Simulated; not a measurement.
**Molecular dynamics, with input and output: AlH5S (part 1 of 3)**

AlH5S, computed with RKS B3LYP/def2-SVP.

It belongs to a series of runs on one base structure; here: dynamics from the highest image of the converged band. Figures and captions count atoms from 1; the log counts them from 0 in places.

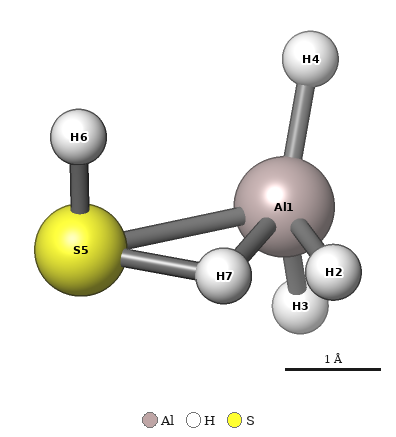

*The structure as given in the input (ball-and-stick view, seen at a tilt; atoms are numbered from 1 in the order of the input). Sticks mark near contacts.*

Bond lengths as drawn: Al–H 1.58 to 1.89 Å, Al–S 2.46 Å and H–S 1.35 to 1.61 Å.

### Input file
```yaml
crystal:
  periodic: [false, false, false]
  atoms:
    - { symbol: Al, position_ang: [0.113268, -0.23596, -0.071798] }
    - { symbol: H, position_ang: [-0.108626, -0.065324, 1.611829] }
    - { symbol: H, position_ang: [1.564473, 0.23248, -0.475128] }
    - { symbol: H, position_ang: [-1.245591, -0.003536, -0.84236] }
    - { symbol: S, position_ang: [0.247199, -2.569973, 0.694533] }
    - { symbol: H, position_ang: [-1.088867, -2.779598, 0.618099] }
    - { symbol: H, position_ang: [0.017743, -1.221088, 1.534325] }
basis:
  gaussian: { orbitals: def2-SVP }
hamiltonian:
  xc: b3lyp
md:
  timestep: 0.5
  n_steps: 200
  ensemble: nve
  temperature: 300.0
  initial_velocities: maxwell_boltzmann
  seed: 11867
```

Machine: 1 thread of Arm Neoverse V1, 24 GiB of memory available, shared host.

Run as:
```bash
dft run input.yaml --threads 1 --pin off --max-ram 2048MiB --backend cpu --events-out ev --progress --plain --runs-dir out
```

### Output
```
Engine: dft, aarch64-unknown-linux-gnu
Functional definition: B3LYP
  parameter a0 = 0.2
  parameter ax = 0.72
  parameter ac = 0.81
  exchange = (1 - a0 - ax)*slater_x + ax*b88_x + a0*exact_x
  correlation = (1 - ac)*vwn_rpa_c + ac*lyp_c
623 factors; integrals over basis functions are off by at most 3.5e-4 eV
mean field evaluation 1: about -17507.9417 eV, gradient 1.2e1 eV
mean field evaluation 2: about -17508.4276 eV, gradient 5.4e0 eV
mean field evaluation 4: about -17508.5201 eV, gradient 3.5e-1 eV
mean field evaluation 8: about -17508.5223 eV, gradient 2.3e-3 eV
mean field -17508.52226554 eV, -643.4263255558 hartree, gradient 1.1e-5 eV, S^2 0.000000; 0 other end points of the search recorded, 0 dependent functions left out
the calculation of the forces begins
reference -17508.52250023 eV, -643.4263341805 hartree; 17, 17 occupied and 44, 44 virtual orbitals, 623 factors
md step     0: t =     0.00 fs  T =   300.0 K  F+E_penalty+E_count = -17508.52226554 eV  E_kin = 0.193890 eV  conserved = -17508.32837554 eV  (22 SCF iters)
these checks for a lower state are left out or cut short: starts, cluster_reference, orbital_swaps, neighbouring_geometries, increment
623 factors; integrals over basis functions are off by at most 3.4e-4 eV
mean field evaluation 16: about -17508.5210 eV, gradient 2.4e-2 eV
mean field -17508.52104740 eV, -643.4262807903 hartree, gradient 6.1e-5 eV, S^2 0.000000; 0 other end points of the search recorded, 0 dependent functions left out
the calculation of the forces begins
reference -17508.52128237 eV, -643.4262894249 hartree; 17, 17 occupied and 44, 44 virtual orbitals, 623 factors
md step     1: t =     0.50 fs  T =   298.1 K  F+E_penalty+E_count = -17508.52104740 eV  E_kin = 0.192680 eV  conserved = -17508.32836697 eV  (22 SCF iters)
[... from here on the SCF iterations and repeated set-up lines of each step are left out, up to the last step ...]
md step     2: t =     1.00 fs  T =   292.2 K  F+E_penalty+E_count = -17508.51722110 eV  E_kin = 0.188875 eV  conserved = -17508.32834575 eV  (22 SCF iters)
md step     3: t =     1.50 fs  T =   282.8 K  F+E_penalty+E_count = -17508.51111809 eV  E_kin = 0.182804 eV  conserved = -17508.32831441 eV  (22 SCF iters)
md step     4: t =     2.00 fs  T =   270.7 K  F+E_penalty+E_count = -17508.50323136 eV  E_kin = 0.174955 eV  conserved = -17508.32827650 eV  (22 SCF iters)
md step     5: t =     2.50 fs  T =   256.7 K  F+E_penalty+E_count = -17508.49415876 eV  E_kin = 0.165923 eV  conserved = -17508.32823589 eV  (22 SCF iters)
md step     6: t =     3.00 fs  T =   241.9 K  F+E_penalty+E_count = -17508.48454058 eV  E_kin = 0.156344 eV  conserved = -17508.32819660 eV  (22 SCF iters)
md step     7: t =     3.50 fs  T =   227.2 K  F+E_penalty+E_count = -17508.47499963 eV  E_kin = 0.146838 eV  conserved = -17508.32816140 eV  (22 SCF iters)
md step     8: t =     4.00 fs  T =   213.5 K  F+E_penalty+E_count = -17508.46609457 eV  E_kin = 0.137962 eV  conserved = -17508.32813209 eV  (22 SCF iters)
md step     9: t =     4.50 fs  T =   201.4 K  F+E_penalty+E_count = -17508.45829040 eV  E_kin = 0.130181 eV  conserved = -17508.32810940 eV  (22 SCF iters)
md step    10: t =     5.00 fs  T =   191.6 K  F+E_penalty+E_count = -17508.45194838 eV  E_kin = 0.123856 eV  conserved = -17508.32809253 eV  (22 SCF iters)
md step    11: t =     5.50 fs  T =   184.5 K  F+E_penalty+E_count = -17508.44733639 eV  E_kin = 0.119256 eV  conserved = -17508.32808001 eV  (21 SCF iters)
md step    12: t =     6.00 fs  T =   180.4 K  F+E_penalty+E_count = -17508.44465347 eV  E_kin = 0.116584 eV  conserved = -17508.32806995 eV  (22 SCF iters)
md step    13: t =     6.50 fs  T =   179.5 K  F+E_penalty+E_count = -17508.44406200 eV  E_kin = 0.116001 eV  conserved = -17508.32806072 eV  (22 SCF iters)
md step    14: t =     7.00 fs  T =   182.1 K  F+E_penalty+E_count = -17508.44571679 eV  E_kin = 0.117665 eV  conserved = -17508.32805129 eV  (22 SCF iters)
md step    15: t =     7.50 fs  T =   188.4 K  F+E_penalty+E_count = -17508.44978106 eV  E_kin = 0.121738 eV  conserved = -17508.32804291 eV  (22 SCF iters)
md step    16: t =     8.00 fs  T =   198.6 K  F+E_penalty+E_count = -17508.45641502 eV  E_kin = 0.128377 eV  conserved = -17508.32803809 eV  (22 SCF iters)
md step    17: t =     8.50 fs  T =   213.0 K  F+E_penalty+E_count = -17508.46573546 eV  E_kin = 0.137693 eV  conserved = -17508.32804197 eV  (22 SCF iters)
md step    18: t =     9.00 fs  T =   231.6 K  F+E_penalty+E_count = -17508.47774309 eV  E_kin = 0.149682 eV  conserved = -17508.32806153 eV  (22 SCF iters)
md step    19: t =     9.50 fs  T =   253.9 K  F+E_penalty+E_count = -17508.49222840 eV  E_kin = 0.164126 eV  conserved = -17508.32810268 eV  (22 SCF iters)
md step    20: t =    10.00 fs  T =   279.3 K  F+E_penalty+E_count = -17508.50868355 eV  E_kin = 0.180514 eV  conserved = -17508.32816947 eV  (21 SCF iters)
md step    21: t =    10.50 fs  T =   306.3 K  F+E_penalty+E_count = -17508.52624939 eV  E_kin = 0.197988 eV  conserved = -17508.32826105 eV  (22 SCF iters)
md step    22: t =    11.00 fs  T =   333.2 K  F+E_penalty+E_count = -17508.54373837 eV  E_kin = 0.215370 eV  conserved = -17508.32836870 eV  (22 SCF iters)
md step    23: t =    11.50 fs  T =   357.9 K  F+E_penalty+E_count = -17508.55977031 eV  E_kin = 0.231295 eV  conserved = -17508.32847553 eV  (22 SCF iters)
md step    24: t =    12.00 fs  T =   378.3 K  F+E_penalty+E_count = -17508.57303187 eV  E_kin = 0.244475 eV  conserved = -17508.32855686 eV  (22 SCF iters)
md step    25: t =    12.50 fs  T =   393.1 K  F+E_penalty+E_count = -17508.58263705 eV  E_kin = 0.254050 eV  conserved = -17508.32858667 eV  (22 SCF iters)
md step    26: t =    13.00 fs  T =   402.2 K  F+E_penalty+E_count = -17508.58849776 eV  E_kin = 0.259951 eV  conserved = -17508.32854670 eV  (22 SCF iters)
md step    27: t =    13.50 fs  T =   407.1 K  F+E_penalty+E_count = -17508.59156464 eV  E_kin = 0.263127 eV  conserved = -17508.32843758 eV  (22 SCF iters)
md step    28: t =    14.00 fs  T =   410.8 K  F+E_penalty+E_count = -17508.59378332 eV  E_kin = 0.265499 eV  conserved = -17508.32828401 eV  (22 SCF iters)
md step    29: t =    14.50 fs  T =   417.1 K  F+E_penalty+E_count = -17508.59769268 eV  E_kin = 0.269562 eV  conserved = -17508.32813083 eV  (22 SCF iters)
md step    30: t =    15.00 fs  T =   429.7 K  F+E_penalty+E_count = -17508.60574255 eV  E_kin = 0.277717 eV  conserved = -17508.32802593 eV  (21 SCF iters)
md step    31: t =    15.50 fs  T =   451.1 K  F+E_penalty+E_count = -17508.61957571 eV  E_kin = 0.291574 eV  conserved = -17508.32800129 eV  (21 SCF iters)
md step    32: t =    16.00 fs  T =   482.0 K  F+E_penalty+E_count = -17508.63956012 eV  E_kin = 0.311499 eV  conserved = -17508.32806071 eV  (22 SCF iters)
md step    33: t =    16.50 fs  T =   520.8 K  F+E_penalty+E_count = -17508.66474393 eV  E_kin = 0.336562 eV  conserved = -17508.32818201 eV  (22 SCF iters)
md step    34: t =    17.00 fs  T =   564.5 K  F+E_penalty+E_count = -17508.69319871 eV  E_kin = 0.364867 eV  conserved = -17508.32833172 eV  (22 SCF iters)
md step    35: t =    17.50 fs  T =   609.7 K  F+E_penalty+E_count = -17508.72255385 eV  E_kin = 0.394078 eV  conserved = -17508.32847623 eV  (22 SCF iters)
md step    36: t =    18.00 fs  T =   652.8 K  F+E_penalty+E_count = -17508.75052372 eV  E_kin = 0.421933 eV  conserved = -17508.32859071 eV  (22 SCF iters)
md step    37: t =    18.50 fs  T =   691.1 K  F+E_penalty+E_count = -17508.77529912 eV  E_kin = 0.446638 eV  conserved = -17508.32866142 eV  (22 SCF iters)
md step    38: t =    19.00 fs  T =   722.7 K  F+E_penalty+E_count = -17508.79576992 eV  E_kin = 0.467086 eV  conserved = -17508.32868367 eV  (22 SCF iters)
md step    39: t =    19.50 fs  T =   747.2 K  F+E_penalty+E_count = -17508.81159844 eV  E_kin = 0.482938 eV  conserved = -17508.32866011 eV  (22 SCF iters)
md step    40: t =    20.00 fs  T =   765.2 K  F+E_penalty+E_count = -17508.82316959 eV  E_kin = 0.494569 eV  conserved = -17508.32860039 eV  (21 SCF iters)
md step    41: t =    20.50 fs  T =   778.2 K  F+E_penalty+E_count = -17508.83143810 eV  E_kin = 0.502920 eV  conserved = -17508.32851823 eV  (22 SCF iters)
md step    42: t =    21.00 fs  T =   788.0 K  F+E_penalty+E_count = -17508.83770208 eV  E_kin = 0.509271 eV  conserved = -17508.32843066 eV  (22 SCF iters)
md step    43: t =    21.50 fs  T =   796.8 K  F+E_penalty+E_count = -17508.84333106 eV  E_kin = 0.514976 eV  conserved = -17508.32835539 eV  (21 SCF iters)
md step    44: t =    22.00 fs  T =   806.4 K  F+E_penalty+E_count = -17508.84948961 eV  E_kin = 0.521182 eV  conserved = -17508.32830726 eV  (20 SCF iters)
md step    45: t =    22.50 fs  T =   817.9 K  F+E_penalty+E_count = -17508.85690520 eV  E_kin = 0.528610 eV  conserved = -17508.32829543 eV  (20 SCF iters)
md step    46: t =    23.00 fs  T =   831.5 K  F+E_penalty+E_count = -17508.86572616 eV  E_kin = 0.537405 eV  conserved = -17508.32832101 eV  (20 SCF iters)
md step    47: t =    23.50 fs  T =   846.6 K  F+E_penalty+E_count = -17508.87550845 eV  E_kin = 0.547132 eV  conserved = -17508.32837620 eV  (20 SCF iters)
md step    48: t =    24.00 fs  T =   861.7 K  F+E_penalty+E_count = -17508.88534892 eV  E_kin = 0.556907 eV  conserved = -17508.32844167 eV  (21 SCF iters)
md step    49: t =    24.50 fs  T =   875.3 K  F+E_penalty+E_count = -17508.89417223 eV  E_kin = 0.565679 eV  conserved = -17508.32849274 eV  (21 SCF iters)
md step    50: t =    25.00 fs  T =   886.0 K  F+E_penalty+E_count = -17508.90112019 eV  E_kin = 0.572618 eV  conserved = -17508.32850236 eV  (21 SCF iters)
md step    51: t =    25.50 fs  T =   893.6 K  F+E_penalty+E_count = -17508.90596312 eV  E_kin = 0.577512 eV  conserved = -17508.32845138 eV  (20 SCF iters)
md step    52: t =    26.00 fs  T =   899.0 K  F+E_penalty+E_count = -17508.90938256 eV  E_kin = 0.581043 eV  conserved = -17508.32833933 eV  (20 SCF iters)
md step    53: t =    26.50 fs  T =   904.8 K  F+E_penalty+E_count = -17508.91296196 eV  E_kin = 0.584767 eV  conserved = -17508.32819479 eV  (20 SCF iters)
md step    54: t =    27.00 fs  T =   914.0 K  F+E_penalty+E_count = -17508.91876879 eV  E_kin = 0.590700 eV  conserved = -17508.32806834 eV  (21 SCF iters)
md step    55: t =    27.50 fs  T =   929.3 K  F+E_penalty+E_count = -17508.92859760 eV  E_kin = 0.600580 eV  conserved = -17508.32801744 eV  (21 SCF iters)
md step    56: t =    28.00 fs  T =   951.6 K  F+E_penalty+E_count = -17508.94312865 eV  E_kin = 0.615049 eV  conserved = -17508.32807991 eV  (21 SCF iters)
md step    57: t =    28.50 fs  T =   979.6 K  F+E_penalty+E_count = -17508.96138363 eV  E_kin = 0.633130 eV  conserved = -17508.32825411 eV  (21 SCF iters)
md step    58: t =    29.00 fs  T =  1009.2 K  F+E_penalty+E_count = -17508.98076052 eV  E_kin = 0.652262 eV  conserved = -17508.32849852 eV  (21 SCF iters)
md step    59: t =    29.50 fs  T =  1035.0 K  F+E_penalty+E_count = -17508.99765404 eV  E_kin = 0.668904 eV  conserved = -17508.32875021 eV  (21 SCF iters)
md step    60: t =    30.00 fs  T =  1051.3 K  F+E_penalty+E_count = -17509.00839403 eV  E_kin = 0.679444 eV  conserved = -17508.32895013 eV  (21 SCF iters)
md step    61: t =    30.50 fs  T =  1053.8 K  F+E_penalty+E_count = -17509.01013668 eV  E_kin = 0.681077 eV  conserved = -17508.32905940 eV  (21 SCF iters)
md step    62: t =    31.00 fs  T =  1040.4 K  F+E_penalty+E_count = -17509.00145693 eV  E_kin = 0.672393 eV  conserved = -17508.32906373 eV  (24 SCF iters)
md step    63: t =    31.50 fs  T =  1011.3 K  F+E_penalty+E_count = -17508.98257361 eV  E_kin = 0.653606 eV  conserved = -17508.32896750 eV  (24 SCF iters)
md step    64: t =    32.00 fs  T =   969.3 K  F+E_penalty+E_count = -17508.95527615 eV  E_kin = 0.626488 eV  conserved = -17508.32878784 eV  (24 SCF iters)
md step    65: t =    32.50 fs  T =   919.2 K  F+E_penalty+E_count = -17508.92264543 eV  E_kin = 0.594095 eV  conserved = -17508.32855050 eV  (24 SCF iters)
md step    66: t =    33.00 fs  T =   867.0 K  F+E_penalty+E_count = -17508.88862787 eV  E_kin = 0.560339 eV  conserved = -17508.32828914 eV  (24 SCF iters)
md step    67: t =    33.50 fs  T =   819.2 K  F+E_penalty+E_count = -17508.85748261 eV  E_kin = 0.529437 eV  conserved = -17508.32804586 eV  (24 SCF iters)
md step    68: t =    34.00 fs  T =   781.8 K  F+E_penalty+E_count = -17508.83311913 eV  E_kin = 0.505255 eV  conserved = -17508.32786455 eV  (24 SCF iters)
md step    69: t =    34.50 fs  T =   759.1 K  F+E_penalty+E_count = -17508.81840642 eV  E_kin = 0.490623 eV  conserved = -17508.32778377 eV  (24 SCF iters)
md step    70: t =    35.00 fs  T =   753.1 K  F+E_penalty+E_count = -17508.81458246 eV  E_kin = 0.486758 eV  conserved = -17508.32782470 eV  (24 SCF iters)
md step    71: t =    35.50 fs  T =   762.7 K  F+E_penalty+E_count = -17508.82093113 eV  E_kin = 0.492947 eV  conserved = -17508.32798397 eV  (21 SCF iters)
md step    72: t =    36.00 fs  T =   783.9 K  F+E_penalty+E_count = -17508.83484452 eV  E_kin = 0.506613 eV  conserved = -17508.32823196 eV  (20 SCF iters)
md step    73: t =    36.50 fs  T =   810.4 K  F+E_penalty+E_count = -17508.85229327 eV  E_kin = 0.523775 eV  conserved = -17508.32851785 eV  (21 SCF iters)
md step    74: t =    37.00 fs  T =   835.3 K  F+E_penalty+E_count = -17508.86861774 eV  E_kin = 0.539836 eV  conserved = -17508.32878217 eV  (21 SCF iters)
md step    75: t =    37.50 fs  T =   851.8 K  F+E_penalty+E_count = -17508.87946419 eV  E_kin = 0.550497 eV  conserved = -17508.32896726 eV  (21 SCF iters)
md step    76: t =    38.00 fs  T =   855.1 K  F+E_penalty+E_count = -17508.88167658 eV  E_kin = 0.552644 eV  conserved = -17508.32903219 eV  (21 SCF iters)
md step    77: t =    38.50 fs  T =   843.2 K  F+E_penalty+E_count = -17508.87394407 eV  E_kin = 0.544982 eV  conserved = -17508.32896243 eV  (21 SCF iters)
md step    78: t =    39.00 fs  T =   817.4 K  F+E_penalty+E_count = -17508.85704234 eV  E_kin = 0.528266 eV  conserved = -17508.32877632 eV  (21 SCF iters)
md step    79: t =    39.50 fs  T =   781.4 K  F+E_penalty+E_count = -17508.83355971 eV  E_kin = 0.505034 eV  conserved = -17508.32852560 eV  (21 SCF iters)
md step    80: t =    40.00 fs  T =   740.9 K  F+E_penalty+E_count = -17508.80711710 eV  E_kin = 0.478834 eV  conserved = -17508.32828278 eV  (22 SCF iters)
md step    81: t =    40.50 fs  T =   701.2 K  F+E_penalty+E_count = -17508.78128328 eV  E_kin = 0.453168 eV  conserved = -17508.32811545 eV  (21 SCF iters)
md step    82: t =    41.00 fs  T =   666.1 K  F+E_penalty+E_count = -17508.75856331 eV  E_kin = 0.430505 eV  conserved = -17508.32805877 eV  (21 SCF iters)
md step    83: t =    41.50 fs  T =   637.1 K  F+E_penalty+E_count = -17508.73985879 eV  E_kin = 0.411756 eV  conserved = -17508.32810321 eV  (21 SCF iters)
md step    84: t =    42.00 fs  T =   613.3 K  F+E_penalty+E_count = -17508.72458942 eV  E_kin = 0.396386 eV  conserved = -17508.32820346 eV  (21 SCF iters)
md step    85: t =    42.50 fs  T =   592.7 K  F+E_penalty+E_count = -17508.71134616 eV  E_kin = 0.383043 eV  conserved = -17508.32830349 eV  (21 SCF iters)
md step    86: t =    43.00 fs  T =   573.0 K  F+E_penalty+E_count = -17508.69871478 eV  E_kin = 0.370354 eV  conserved = -17508.32836100 eV  (21 SCF iters)
md step    87: t =    43.50 fs  T =   553.2 K  F+E_penalty+E_count = -17508.68590858 eV  E_kin = 0.357548 eV  conserved = -17508.32836021 eV  (21 SCF iters)
md step    88: t =    44.00 fs  T =   533.4 K  F+E_penalty+E_count = -17508.67301991 eV  E_kin = 0.344711 eV  conserved = -17508.32830902 eV  (22 SCF iters)
md step    89: t =    44.50 fs  T =   514.7 K  F+E_penalty+E_count = -17508.66090954 eV  E_kin = 0.332679 eV  conserved = -17508.32823008 eV  (22 SCF iters)
md step    90: t =    45.00 fs  T =   499.3 K  F+E_penalty+E_count = -17508.65086590 eV  E_kin = 0.322715 eV  conserved = -17508.32815058 eV  (22 SCF iters)
md step    91: t =    45.50 fs  T =   489.1 K  F+E_penalty+E_count = -17508.64418789 eV  E_kin = 0.316093 eV  conserved = -17508.32809456 eV  (22 SCF iters)
md step    92: t =    46.00 fs  T =   485.4 K  F+E_penalty+E_count = -17508.64180554 eV  E_kin = 0.313725 eV  conserved = -17508.32808007 eV  (24 SCF iters)
md step    93: t =    46.50 fs  T =   488.8 K  F+E_penalty+E_count = -17508.64399790 eV  E_kin = 0.315882 eV  conserved = -17508.32811621 eV  (25 SCF iters)
md step    94: t =    47.00 fs  T =   498.3 K  F+E_penalty+E_count = -17508.65024169 eV  E_kin = 0.322037 eV  conserved = -17508.32820435 eV  (25 SCF iters)
md step    95: t =    47.50 fs  T =   511.9 K  F+E_penalty+E_count = -17508.65919571 eV  E_kin = 0.330859 eV  conserved = -17508.32833681 eV  (25 SCF iters)
md step    96: t =    48.00 fs  T =   526.6 K  F+E_penalty+E_count = -17508.66882883 eV  E_kin = 0.340332 eV  conserved = -17508.32849681 eV  (25 SCF iters)
md step    97: t =    48.50 fs  T =   538.5 K  F+E_penalty+E_count = -17508.67669018 eV  E_kin = 0.348030 eV  conserved = -17508.32865987 eV  (25 SCF iters)
md step    98: t =    49.00 fs  T =   543.9 K  F+E_penalty+E_count = -17508.68030677 eV  E_kin = 0.351512 eV  conserved = -17508.32879450 eV  (25 SCF iters)
md step    99: t =    49.50 fs  T =   539.7 K  F+E_penalty+E_count = -17508.67768021 eV  E_kin = 0.348813 eV  conserved = -17508.32886726 eV  (25 SCF iters)
md step   100: t =    50.00 fs  T =   524.5 K  F+E_penalty+E_count = -17508.66781215 eV  E_kin = 0.338964 eV  conserved = -17508.32884797 eV  (22 SCF iters)
md step   101: t =    50.50 fs  T =   498.9 K  F+E_penalty+E_count = -17508.65115695 eV  E_kin = 0.322437 eV  conserved = -17508.32872011 eV  (25 SCF iters)
md step   102: t =    51.00 fs  T =   466.3 K  F+E_penalty+E_count = -17508.62985404 eV  E_kin = 0.301362 eV  conserved = -17508.32849239 eV  (25 SCF iters)
md step   103: t =    51.50 fs  T =   432.3 K  F+E_penalty+E_count = -17508.60757698 eV  E_kin = 0.279374 eV  conserved = -17508.32820346 eV  (25 SCF iters)
md step   104: t =    52.00 fs  T =   403.8 K  F+E_penalty+E_count = -17508.58890024 eV  E_kin = 0.260977 eV  conserved = -17508.32792300 eV  (25 SCF iters)
md step   105: t =    52.50 fs  T =   387.6 K  F+E_penalty+E_count = -17508.57820982 eV  E_kin = 0.250475 eV  conserved = -17508.32773475 eV  (25 SCF iters)
md step   106: t =    53.00 fs  T =   387.9 K  F+E_penalty+E_count = -17508.57841700 eV  E_kin = 0.250710 eV  conserved = -17508.32770656 eV  (25 SCF iters)
```

Run time: the B3LYP/def2-SVP dynamics run behind this (7 atoms in its input) needed 4.9 min of wall time on one thread of Arm Neoverse V1. The machine was shared with other jobs. The program was a development build.
